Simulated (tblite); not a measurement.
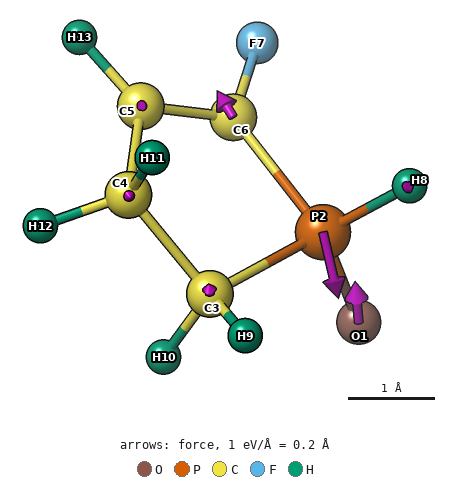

Starting geometry of C4H6FOP with the computed forces as purple arrows. Style: ball-and-stick. Shown at a tilt.

Method: tblite, GFN2-xTB geometry optimisation, gas phase. 

> Is this structure relaxed? If not, where do the atoms go?

It isn't relaxed: the largest force vector, on P2, is 4.14 eV/Å. The final displacements follow the starting forces only in part (cosine between the two patterns 0.47). O1 moves most after the best rigid fit: 0.17 Å. Largest moves by element: O 0.17 Å, H 0.09 Å, P 0.07 Å, C 0.03 Å, F 0.03 Å. Some distances before and after: P2–C6 1.758 → 1.822 Å, O1–P2 1.514 → 1.460 Å, P2–H8 1.428 → 1.396 Å, C6–F7 1.350 → 1.336 Å. Bond angles that change, for instance: O1–P2–C3 107.8° → 118.5°, O1–P2–H8 117.4° → 114.0°, O1–P2–C6 122.7° → 119.5°. Over 27 geometry steps the energy falls by 27.2 kJ/mol.

Time and hardware: the GFN2-xTB geometry optimisation behind this (13 atoms in its input) took 0.11 s of wall time on one thread of Arm Neoverse V2, with a peak memory of 0.18 GiB. The host was shared with other jobs, which can slow a run.
